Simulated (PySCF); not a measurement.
# C₅H₆F₂: core binding energies at several levels of theory

Aim: compute the core binding energies of C₅H₆F₂ (`CC#CC(C)(F)F`) at several levels, and see how far they spread and what each costs.

The runs use PySCF 2.14.0, with density-fitted response routines of our own; the level of theory stands in each step. All values are computed, except where a source is named. Atoms count from 0, in the outputs and in this text.

## Step 1: The starting structure

13 atoms, charge 0, multiplicity 1; geometry from: GFN2-xTB. The atoms were then displaced at random by about 0.01 Å, so the start is not that level's minimum.

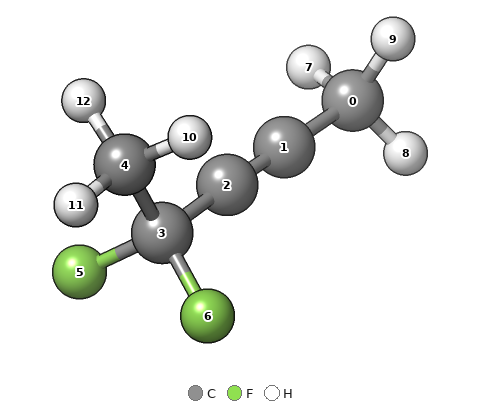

As it starts; carbon grey, fluorine green, hydrogen white, atoms numbered.

## Step 2: Geometry optimisation at PBE0-D3(BJ)/def2-SVP

What the job is given:

```
{"job": {"xc": "PBE0", "basis": "def2-SVP", "d3": "d3bj", "grid": 1, "shake": 0.01, "kind": "geom"}, "charge": 0, "multiplicity": 1}
C      2.733690     0.284310     0.362900
C      1.334330    -0.059600     0.117660
C      0.168600    -0.330890    -0.083650
C     -1.160800    -0.708120    -0.324350
C     -2.174610     0.426180    -0.107700
F     -1.333860    -1.182540    -1.602640
F     -1.527410    -1.775220     0.476780
H      3.182870     0.660560    -0.574120
H      3.263460    -0.549120     0.744270
H      2.761040     1.104370     1.109560
H     -2.110760     0.767050     0.942290
H     -3.175880     0.084310    -0.293530
H     -1.954850     1.261830    -0.777800
```

Command:

```console
$ OMP_NUM_THREADS=1 python probes_run.py task.json out
```

One launch serves the whole session: the jobs run in the order shown.

Standard output:

```text
step   0  E = -393.05184394  max force = 0.068156
step   1  E = -393.05746167  max force = 0.017219
step   2  E = -393.05806057  max force = 0.005323
step   3  E = -393.05824108  max force = 0.002516
step   4  E = -393.05831448  max force = 0.002828
step   5  E = -393.05835267  max force = 0.001740
step   6  E = -393.05836351  max force = 0.000487
step   7  E = -393.05836635  max force = 0.000390
optimisation converged
```

Wall time 46 s (1 thread of Arm Neoverse V2, shared host); peak memory 0.52 GiB.

Step by step:

```
step  energy from step 0 (eV)  largest force component (eV/Å)
   0                   0.0000                          3.5047
   1                  -0.1529                          0.8854
   2                  -0.1692                          0.2737
   3                  -0.1741                          0.1294
   4                  -0.1761                          0.1454
   5                  -0.1771                          0.0895
   6                  -0.1774                          0.0250
   7                  -0.1775                          0.0201
```

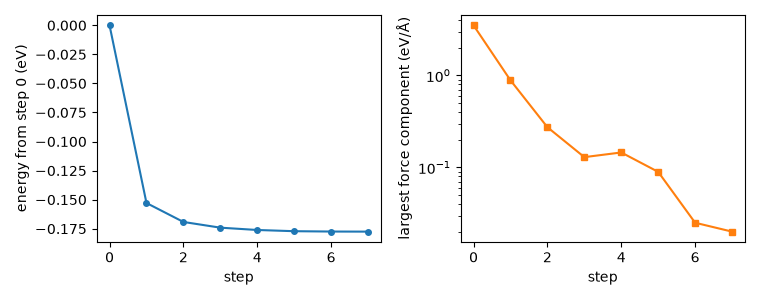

Energy and largest force along the relaxation.

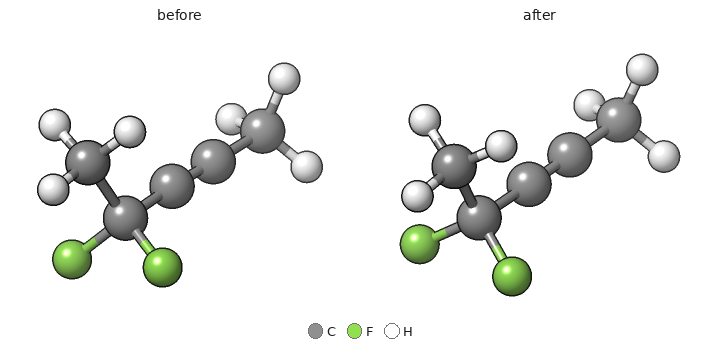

The geometry before (left) and after (right).

Distances of close pairs at the start and the end, largest changes first:

```csv
bond,before (Å),after (Å),change (Å)
C2–C3,1.403,1.470,+0.067
C0–H8,1.059,1.101,+0.042
C3–C4,1.537,1.509,-0.028
C4–H11,1.074,1.099,+0.025
C3–F6,1.384,1.361,-0.022
C3–F5,1.374,1.361,-0.013
C0–C1,1.462,1.451,-0.011
C0–H9,1.109,1.101,-0.009
```

The end geometry stands in the next job.

```
                         at the end point                value
  point group (found at 0.08 Å tolerance)                   C1
rotational constants (GHz, main isotopes)  5.081, 1.364, 1.353
                        dipole moment (D)                 2.92
```

## Step 3: X-ray photoelectron lines: SCAN, X2C

What the job is given:

```
{"job": {"kind": "xps"}, "charge": 0, "multiplicity": 1}
C      2.702834     0.436799     0.369319
C      1.344451     0.014969     0.081960
C      0.214219    -0.340827    -0.165159
C     -1.173749    -0.733479    -0.447243
C     -2.196974     0.266266     0.031960
F     -1.325687    -0.914716    -1.787745
F     -1.427013    -1.940183     0.129980
H      3.180109     0.854511    -0.530504
H      3.313181    -0.412207     0.713987
H      2.719787     1.209615     1.153075
H     -2.114104     0.397134     1.118497
H     -3.197643    -0.113437    -0.217597
H     -2.036982     1.232356    -0.464023
```

With the program's defaults for keys left out, this is: delta-SCF UKS SCAN, pcX-2 on the ionised atom, pcseg-1 elsewhere, spin-free X2C.

Standard output:

```text
ground state, core basis on atom 0 (C), 159 functions
  cycle   1  E = -393.69577182  |g| = 7.44e-01
  cycle   2  E = -393.58046521  |g| = 1.12e+00
  cycle   3  E = -393.79604179  |g| = 2.02e-01
  cycle   4  E = -393.80362513  |g| = 9.73e-02
  cycle   5  E = -393.80577337  |g| = 3.76e-02
  cycle   6  E = -393.80611492  |g| = 5.18e-03
  cycle   7  E = -393.80612224  |g| = 1.72e-03
  cycle   8  E = -393.80612278  |g| = 4.41e-04
  E(ground) = -393.80918109 Eh
hole in C 1s of atom 0
  cycle   1  E = -382.52420342  |g| = 1.50e+00
  cycle   2  E = -381.75990830  |g| = 1.83e+00
  cycle   3  E = -382.81008521  |g| = 7.16e-01
  cycle   4  E = -382.93847631  |g| = 5.11e-01
  cycle   5  E = -383.07409099  |g| = 7.08e-02
  cycle   6  E = -383.07559209  |g| = 3.58e-02
  cycle   7  E = -383.07600424  |g| = 1.13e-02
  cycle   8  E = -383.07606239  |g| = 5.53e-03
  cycle   9  E = -383.07608777  |g| = 2.28e-03
  cycle  10  E = -383.07610439  |g| = 1.68e-03
  cycle  11  E = -383.07611375  |g| = 1.05e-03
  cycle  12  E = -383.07611807  |g| = 5.77e-04
  cycle  13  E = -383.07612120  |g| = 2.80e-04
  E(ion) = -383.07894868 Eh   <S^2> = 0.7711   hole on atom = 1.000   binding energy = 291.984 eV
ground state, core basis on atom 1 (C), 159 functions
  cycle   1  E = -393.81176657  |g| = 6.03e-02
  cycle   2  E = -393.81134610  |g| = 4.76e-02
  cycle   3  E = -393.81107704  |g| = 5.74e-02
  cycle   4  E = -393.81187552  |g| = 1.10e-02
  cycle   5  E = -393.81191070  |g| = 4.91e-04
  cycle   6  E = -393.81191139  |g| = 1.94e-04
  E(ground) = -393.81588266 Eh
hole in C 1s of atom 1
  cycle   1  E = -382.54497297  |g| = 1.51e+00
  cycle   2  E = -381.34564086  |g| = 2.06e+00
  cycle   3  E = -382.86416252  |g| = 7.41e-01
  cycle   4  E = -383.02857351  |g| = 4.12e-01
  cycle   5  E = -383.10624255  |g| = 1.62e-01
  cycle   6  E = -383.11809607  |g| = 5.19e-02
  cycle   7  E = -383.11919975  |g| = 1.80e-02
  cycle   8  E = -383.11957465  |g| = 1.06e-02
  cycle   9  E = -383.11983124  |g| = 6.92e-03
  cycle  10  E = -383.12000883  |g| = 3.32e-03
  cycle  11  E = -383.12003092  |g| = 2.14e-03
  cycle  12  E = -383.12003458  |g| = 1.05e-03
  cycle  13  E = -383.12003520  |g| = 6.75e-04
  cycle  14  E = -383.12003447  |g| = 1.71e-04
  E(ion) = -383.12339560 Eh   <S^2> = 0.8592   hole on atom = 1.000   binding energy = 290.957 eV
ground state, core basis on atom 2 (C), 159 functions
  cycle   1  E = -393.81225441  |g| = 6.44e-02
  cycle   2  E = -393.81071043  |g| = 8.38e-02
  cycle   3  E = -393.81181317  |g| = 5.19e-02
  cycle   4  E = -393.81249197  |g| = 8.40e-03
  cycle   5  E = -393.81250853  |g| = 1.42e-03
  cycle   6  E = -393.81250852  |g| = 2.83e-04
  E(ground) = -393.81677621 Eh
hole in C 1s of atom 2
  cycle   1  E = -382.56314318  |g| = 1.52e+00
  cycle   2  E = -381.33889128  |g| = 2.10e+00
  cycle   3  E = -382.90021673  |g| = 7.20e-01
  cycle   4  E = -383.06283717  |g| = 3.89e-01
  cycle   5  E = -383.12941224  |g| = 1.16e-01
  cycle   6  E = -383.13672111  |g| = 3.85e-02
  cycle   7  E = -383.13746214  |g| = 1.63e-02
  cycle   8  E = -383.13773688  |g| = 1.02e-02
  cycle   9  E = -383.13790527  |g| = 6.13e-03
  cycle  10  E = -383.13801960  |g| = 3.11e-03
  cycle  11  E = -383.13802884  |g| = 1.24e-03
  cycle  12  E = -383.13803071  |g| = 5.25e-04
  cycle  13  E = -383.13803050  |g| = 2.01e-04
  E(ion) = -383.14158702 Eh   <S^2> = 0.8351   hole on atom = 1.000   binding energy = 290.487 eV
ground state, core basis on atom 3 (C), 159 functions
  cycle   1  E = -393.81681475  |g| = 6.41e-02
  cycle   2  E = -393.81549868  |g| = 7.88e-02
  cycle   3  E = -393.81629916  |g| = 5.35e-02
  cycle   4  E = -393.81701647  |g| = 1.13e-02
  cycle   5  E = -393.81704246  |g| = 1.18e-03
  cycle   6  E = -393.81704117  |g| = 2.72e-04
  E(ground) = -393.81911893 Eh
hole in C 1s of atom 3
  cycle   1  E = -382.38699076  |g| = 1.51e+00
  cycle   2  E = -377.51225112  |g| = 3.39e+00
  cycle   3  E = -382.56351350  |g| = 8.74e-01
  cycle   4  E = -382.76280777  |g| = 6.47e-01
  cycle   5  E = -382.91255968  |g| = 2.18e-01
  cycle   6  E = -382.92533268  |g| = 1.55e-01
  cycle   7  E = -382.93666672  |g| = 2.20e-02
  cycle   8  E = -382.93690068  |g| = 6.55e-03
  cycle   9  E = -382.93693413  |g| = 2.78e-03
  cycle  10  E = -382.93694470  |g| = 1.86e-03
  cycle  11  E = -382.93695239  |g| = 1.18e-03
  cycle  12  E = -382.93695721  |g| = 8.55e-04
  cycle  13  E = -382.93695938  |g| = 7.63e-04
  cycle  14  E = -382.93696075  |g| = 4.03e-04
  E(ion) = -382.94098767 Eh   <S^2> = 0.7748   hole on atom = 1.000   binding energy = 296.009 eV
ground state, core basis on atom 4 (C), 159 functions
  cycle   1  E = -393.80625050  |g| = 5.88e-02
  cycle   2  E = -393.80607912  |g| = 3.21e-02
  cycle   3  E = -393.80567563  |g| = 5.05e-02
  cycle   4  E = -393.80631268  |g| = 1.07e-02
  cycle   5  E = -393.80634388  |g| = 9.52e-04
  cycle   6  E = -393.80634191  |g| = 3.83e-04
  E(ground) = -393.80987329 Eh
hole in C 1s of atom 4
  cycle   1  E = -382.54873805  |g| = 1.50e+00
  cycle   2  E = -381.91146845  |g| = 1.79e+00
  cycle   3  E = -383.00124519  |g| = 4.83e-01
  cycle   4  E = -382.98602679  |g| = 4.81e-01
  cycle   5  E = -383.09770415  |g| = 1.03e-01
  cycle   6  E = -383.10200246  |g| = 4.40e-02
  cycle   7  E = -383.10271278  |g| = 8.85e-03
  cycle   8  E = -383.10274579  |g| = 4.80e-03
  cycle   9  E = -383.10276057  |g| = 1.36e-03
  cycle  10  E = -383.10276118  |g| = 7.64e-04
  cycle  11  E = -383.10276225  |g| = 2.30e-04
  E(ion) = -383.10650426 Eh   <S^2> = 0.7676   hole on atom = 1.000   binding energy = 291.254 eV
ground state, core basis on atom 5 (F), 159 functions
  cycle   1  E = -393.85117188  |g| = 1.16e-01
  cycle   2  E = -393.85080421  |g| = 5.64e-02
  cycle   3  E = -393.85014368  |g| = 7.71e-02
  cycle   4  E = -393.85121260  |g| = 2.33e-02
  cycle   5  E = -393.85133906  |g| = 2.50e-03
  cycle   6  E = -393.85134038  |g| = 5.22e-04
  cycle   7  E = -393.85134213  |g| = 1.28e-04
  E(ground) = -393.85663381 Eh
hole in F 1s of atom 5
  cycle   1  E = -367.49199850  |g| = 2.58e+00
  cycle   2  E = -366.90376017  |g| = 2.38e+00
  cycle   3  E = -368.00897247  |g| = 8.69e-01
  cycle   4  E = -368.13343608  |g| = 6.91e-01
  cycle   5  E = -368.36851587  |g| = 1.93e-01
  cycle   6  E = -368.38671793  |g| = 6.73e-02
  cycle   7  E = -368.38837272  |g| = 2.52e-02
  cycle   8  E = -368.38860252  |g| = 5.36e-03
  cycle   9  E = -368.38861444  |g| = 1.82e-03
  cycle  10  E = -368.38861528  |g| = 7.27e-04
  cycle  11  E = -368.38861706  |g| = 3.71e-04
  E(ion) = -368.39991103 Eh   <S^2> = 0.7575   hole on atom = 1.000   binding energy = 692.713 eV
```

Run time: 43 s. Hardware: 1 thread of Arm Neoverse V2, shared host; peak memory 0.61 GiB.

Binding energies by hole, beside the orbital energy of the ground state; the difference holds orbital relaxation and, for a density functional, its self-interaction error:

```csv
hole,stands for,environment,ΔSCF (eV),−ε (eV),⟨S²⟩
C1s on C0,C0,propargylic methyl carbon,291.98,274.7,0.771
C1s on C1,C1,alkyne carbon,290.96 (doubtful),274.2,0.859
C1s on C2,C2,alkyne carbon,290.49,273.7,0.835
C1s on C3,C3,propargylic fully substituted sp3 carbon bonded to 2 F,296.01,278.7,0.775
C1s on C4,C4,methyl carbon,291.25,274.0,0.768
F1s on F5,"F5, F6",fluorine of a CF2 group,692.71,666.9,0.758
```

Each hole run stands for the others of its class of like atoms.

Doubtful: the ion did not converge, its hole moved, or its ⟨S²⟩ is well above 0.75. Rows just under that mark are hardly safer.

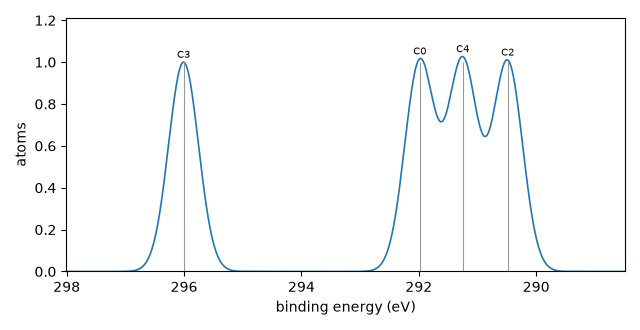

The C1s photoelectron lines, weighted by the number of atoms. Only 4 of the 5 C atoms are covered by sound results. Lines are broadened to a width of 0.60 eV (Gaussian).

## Step 4: X-ray photoelectron lines: B3LYP, X2C

The job, as its differences from that of step 3:

```diff
@@ -1,2 +1,2 @@
-{"job": {"kind": "xps"}, "charge": 0, "multiplicity": 1}
+{"job": {"kind": "xps", "xc": "B3LYP"}, "charge": 0, "multiplicity": 1}
 C      2.702834     0.436799     0.369319
```

Method: delta-SCF UKS B3LYP, pcX-2 on the ionised atom, pcseg-1 elsewhere, spin-free X2C.

Standard output:

```text
ground state, core basis on atom 0 (C), 159 functions
  cycle   1  E = -393.85241238  |g| = 7.39e-01
  cycle   2  E = -393.75945241  |g| = 1.07e+00
  cycle   3  E = -393.95338806  |g| = 1.42e-01
  cycle   4  E = -393.95680291  |g| = 7.67e-02
  cycle   5  E = -393.95808743  |g| = 2.73e-02
  cycle   6  E = -393.95826362  |g| = 2.99e-03
  cycle   7  E = -393.95826320  |g| = 8.03e-04
  cycle   8  E = -393.95826433  |g| = 1.06e-04
  E(ground) = -393.95857954 Eh
hole in C 1s of atom 0
  cycle   1  E = -382.68115552  |g| = 1.51e+00
  cycle   2  E = -382.19581280  |g| = 1.68e+00
  cycle   3  E = -383.09419410  |g| = 5.23e-01
  cycle   4  E = -383.13776113  |g| = 4.20e-01
  cycle   5  E = -383.22465160  |g| = 3.88e-02
  cycle   6  E = -383.22527422  |g| = 1.39e-02
  cycle   7  E = -383.22536840  |g| = 3.18e-03
  cycle   8  E = -383.22537337  |g| = 1.71e-03
  cycle   9  E = -383.22537525  |g| = 6.04e-04
  cycle  10  E = -383.22537609  |g| = 3.17e-04
  E(ion) = -383.22568281 Eh   <S^2> = 0.7593   hole on atom = 1.000   binding energy = 292.057 eV
ground state, core basis on atom 1 (C), 159 functions
  cycle   1  E = -393.96380270  |g| = 4.47e-02
  cycle   2  E = -393.96364488  |g| = 3.15e-02
  cycle   3  E = -393.96361608  |g| = 3.33e-02
  cycle   4  E = -393.96387612  |g| = 6.20e-03
  cycle   5  E = -393.96388544  |g| = 6.52e-04
  cycle   6  E = -393.96388539  |g| = 1.28e-04
  E(ground) = -393.96422665 Eh
hole in C 1s of atom 1
  cycle   1  E = -382.70067804  |g| = 1.52e+00
  cycle   2  E = -381.76893116  |g| = 1.98e+00
  cycle   3  E = -383.06980576  |g| = 6.63e-01
  cycle   4  E = -383.20940954  |g| = 3.26e-01
  cycle   5  E = -383.26122053  |g| = 8.28e-02
  cycle   6  E = -383.26398682  |g| = 2.30e-02
  cycle   7  E = -383.26422172  |g| = 7.51e-03
  cycle   8  E = -383.26429111  |g| = 4.08e-03
  cycle   9  E = -383.26433782  |g| = 2.09e-03
  cycle  10  E = -383.26435581  |g| = 6.67e-04
  cycle  11  E = -383.26435553  |g| = 2.72e-04
  E(ion) = -383.26469637 Eh   <S^2> = 0.7857   hole on atom = 1.000   binding energy = 291.149 eV
ground state, core basis on atom 2 (C), 159 functions
  cycle   1  E = -393.96449072  |g| = 4.72e-02
  cycle   2  E = -393.96387152  |g| = 5.58e-02
  cycle   3  E = -393.96439419  |g| = 3.08e-02
  cycle   4  E = -393.96462339  |g| = 2.93e-03
  cycle   5  E = -393.96462573  |g| = 2.44e-04
  E(ground) = -393.96486696 Eh
hole in C 1s of atom 2
  cycle   1  E = -382.71852182  |g| = 1.52e+00
  cycle   2  E = -381.74498565  |g| = 2.01e+00
  cycle   3  E = -383.11707760  |g| = 6.16e-01
  cycle   4  E = -383.23686313  |g| = 3.08e-01
  cycle   5  E = -383.28038191  |g| = 6.19e-02
  cycle   6  E = -383.28240355  |g| = 1.70e-02
  cycle   7  E = -383.28255878  |g| = 5.55e-03
  cycle   8  E = -383.28260313  |g| = 3.82e-03
  cycle   9  E = -383.28262532  |g| = 1.86e-03
  cycle  10  E = -383.28263546  |g| = 6.32e-04
  cycle  11  E = -383.28263629  |g| = 2.29e-04
  E(ion) = -383.28289935 Eh   <S^2> = 0.7791   hole on atom = 1.000   binding energy = 290.671 eV
ground state, core basis on atom 3 (C), 159 functions
  cycle   1  E = -393.96771424  |g| = 5.19e-02
  cycle   2  E = -393.96755368  |g| = 4.55e-02
  cycle   3  E = -393.96786848  |g| = 1.70e-02
  cycle   4  E = -393.96790405  |g| = 7.26e-03
  cycle   5  E = -393.96791554  |g| = 1.95e-03
  cycle   6  E = -393.96791655  |g| = 1.39e-04
  E(ground) = -393.96827069 Eh
hole in C 1s of atom 3
  cycle   1  E = -382.54227040  |g| = 1.51e+00
  cycle   2  E = -379.79375905  |g| = 2.88e+00
  cycle   3  E = -382.91406313  |g| = 5.76e-01
  cycle   4  E = -382.96754670  |g| = 5.06e-01
  cycle   5  E = -383.07673516  |g| = 1.41e-01
  cycle   6  E = -383.08438792  |g| = 7.26e-02
  cycle   7  E = -383.08655636  |g| = 1.14e-02
  cycle   8  E = -383.08661209  |g| = 3.06e-03
  cycle   9  E = -383.08661911  |g| = 1.04e-03
  cycle  10  E = -383.08662025  |g| = 5.92e-04
  cycle  11  E = -383.08661990  |g| = 1.88e-04
  E(ion) = -383.08696412 Eh   <S^2> = 0.7612   hole on atom = 1.000   binding energy = 296.095 eV
ground state, core basis on atom 4 (C), 159 functions
  cycle   1  E = -393.95903127  |g| = 4.51e-02
  cycle   2  E = -393.95895058  |g| = 2.77e-02
  cycle   3  E = -393.95894853  |g| = 2.68e-02
  cycle   4  E = -393.95909575  |g| = 8.63e-03
  cycle   5  E = -393.95911572  |g| = 8.18e-04
  cycle   6  E = -393.95911515  |g| = 2.28e-04
  E(ground) = -393.95951922 Eh
hole in C 1s of atom 4
  cycle   1  E = -382.70491198  |g| = 1.51e+00
  cycle   2  E = -382.24503188  |g| = 1.69e+00
  cycle   3  E = -383.19830793  |g| = 3.56e-01
  cycle   4  E = -383.20058185  |g| = 3.30e-01
  cycle   5  E = -383.24962441  |g| = 5.88e-02
  cycle   6  E = -383.25107717  |g| = 2.15e-02
  cycle   7  E = -383.25124820  |g| = 3.81e-03
  cycle   8  E = -383.25125627  |g| = 1.35e-03
  cycle   9  E = -383.25125937  |g| = 5.81e-04
  cycle  10  E = -383.25125864  |g| = 2.64e-04
  E(ion) = -383.25166227 Eh   <S^2> = 0.7595   hole on atom = 1.000   binding energy = 291.376 eV
ground state, core basis on atom 5 (F), 159 functions
  cycle   1  E = -394.00916068  |g| = 8.19e-02
  cycle   2  E = -394.00899496  |g| = 4.46e-02
  cycle   3  E = -394.00901458  |g| = 4.10e-02
  cycle   4  E = -394.00926927  |g| = 9.90e-03
  cycle   5  E = -394.00929113  |g| = 1.32e-03
  cycle   6  E = -394.00929289  |g| = 2.95e-04
  E(ground) = -394.00970947 Eh
hole in F 1s of atom 5
  cycle   1  E = -367.66022936  |g| = 2.60e+00
  cycle   2  E = -367.38500730  |g| = 2.27e+00
  cycle   3  E = -368.38240426  |g| = 6.34e-01
  cycle   4  E = -368.40670056  |g| = 5.60e-01
  cycle   5  E = -368.55688397  |g| = 1.18e-01
  cycle   6  E = -368.56327937  |g| = 3.72e-02
  cycle   7  E = -368.56376978  |g| = 1.19e-02
  cycle   8  E = -368.56382420  |g| = 1.67e-03
  cycle   9  E = -368.56382523  |g| = 5.71e-04
  cycle  10  E = -368.56382586  |g| = 1.63e-04
  E(ion) = -368.56409832 Eh   <S^2> = 0.7551   hole on atom = 1.000   binding energy = 692.410 eV
```

Run time: 51 s. Hardware: 1 thread of Arm Neoverse V2, shared host; peak memory 0.61 GiB.

Binding energies by hole, beside the orbital energy of the ground state; the difference holds orbital relaxation and, for a density functional, its self-interaction error:

```
     hole  stands for                                             environment  ΔSCF (eV)  −ε (eV)   ⟨S²⟩
C1s on C0          C0                               propargylic methyl carbon     292.06    278.0  0.759
C1s on C1          C1                                           alkyne carbon     291.15    277.6  0.786
C1s on C2          C2                                           alkyne carbon     290.67    277.1  0.779
C1s on C3          C3  propargylic fully substituted sp3 carbon bonded to 2 F     296.10    282.0  0.761
C1s on C4          C4                                           methyl carbon     291.38    277.3  0.760
F1s on F5      F5, F6                                 fluorine of a CF2 group     692.41    672.3  0.755
```

Each hole run stands for the others of its class of like atoms.

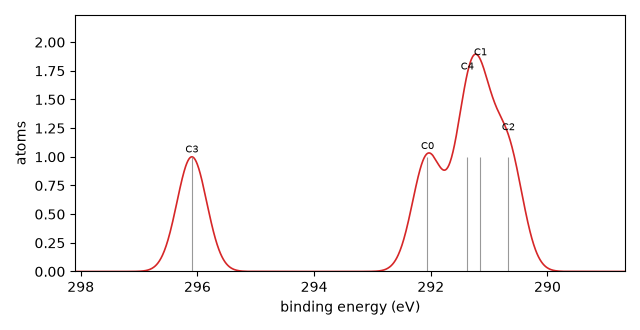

The C1s photoelectron lines, weighted by the number of atoms. Lines are broadened to a width of 0.60 eV (Gaussian).

(Part 1 of 4 ends here.)
